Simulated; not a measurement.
# P on Ti(0001): the work function

The potential energy of an electron, averaged over planes parallel to the surface, for a clean slab of Ti(0001) and one with P on its upper face (PBE). Zero is each slab's Fermi level.

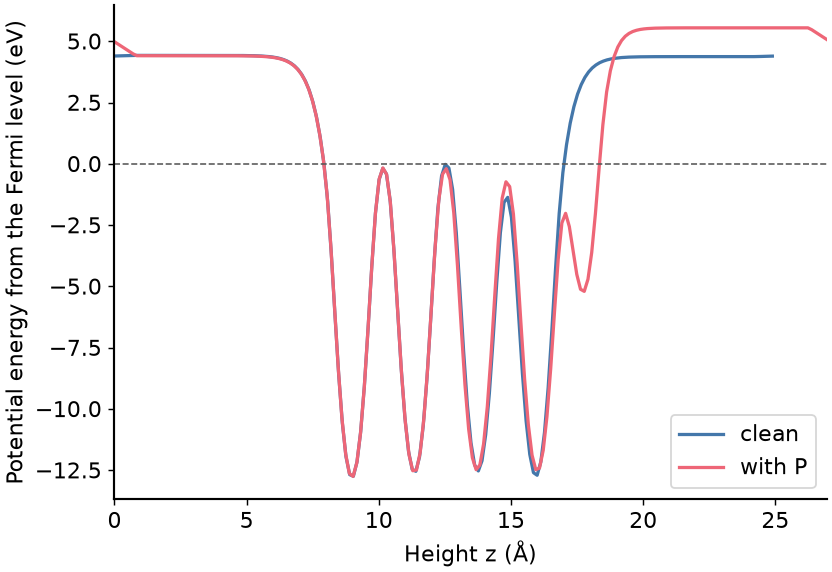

There is one P atom to 15.1 Å² of surface. P raises the work function of the covered face from 4.37 to 5.55 eV; the bare lower face of the same slab stays at 4.41 eV. A rise means that the layer carries a dipole with its negative end outwards, of 0.10 e Å for each adsorbate. The slopes at the cell's edges are the counter-step of the dipole correction.

Values given without a source come from calculations.

Run times and hardware (PBE, cutoff 420 eV), all on 4 threads of Arm Neoverse V1, shared host:

| run | formula | atoms | k-mesh | wall time |
| --- | --- | --- | --- | --- |
| relaxation of atoms | Ti | 4 | 12×12×1 | 10 s |
| relaxation of atoms and DOS | Ti8P | 18 | 6×6×1 | 2.9 min |
